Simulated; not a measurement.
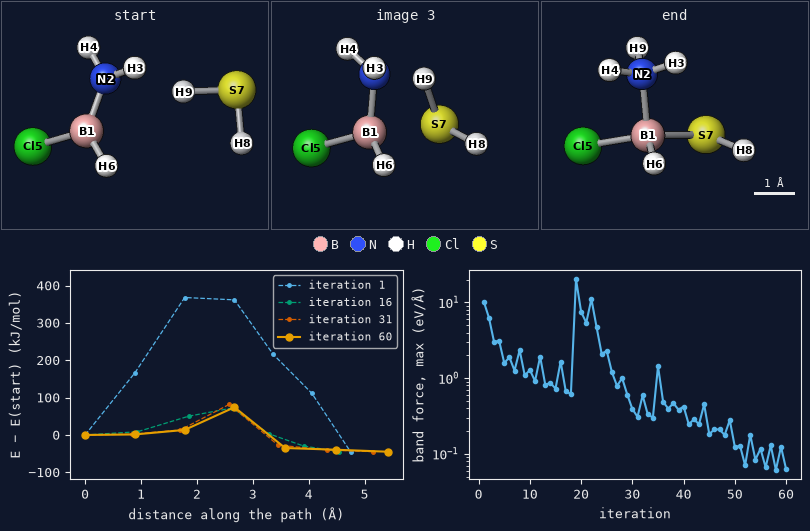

NEB run on BNH5SCl, made up at the start of BNH₃Cl and H$_{2}$S. Images are numbered from 0 (start) to 6 (end). The plot follows the band through its iterations. The picture is a ball-and-stick view, seen from a free direction.

The calculation used an electronic-structure code, RKS PBE-D4/6-31G*. Set-up: 5 movable images; climbing image; force threshold 0.05 eV/Å; iteration limit 60; optimiser L-BFGS; largest step 0.5 Å; starting path through a guess of the saddle point.

### Judge this run.

The result isn't final. The band hadn't converged when the run stopped after 60 iterations. The largest component of the band force went from 10 to 0.062 eV/Å. The barrier read from it is provisional, though the highest image hardly moved in the last two iterations. The step length is far from the usual. The first iteration put the highest image at 367.9 kJ/mol. The highest point, image 3, lies 74.1 kJ/mol above the start and 119.0 kJ/mol above the end; the end is at −44.8 kJ/mol relative to the start.

Limits of the set-up: the start holds two separate molecules, 2.4 Å apart at their closest, whose relative position is a soft coordinate.

Run time: the PBE-D4/6-31G* path search behind this (9 atoms in its input) lasted 9.9 min of wall time on one thread of AMD EPYC 7R43 (Zen 3), with a peak memory of 0.14 GiB. The command was `dft run input.yaml --threads 1 --pin off --max-ram 2048MiB --backend cpu --events-out ev --progress --plain --runs-dir out`. The host was shared with other jobs. The program was a development build.
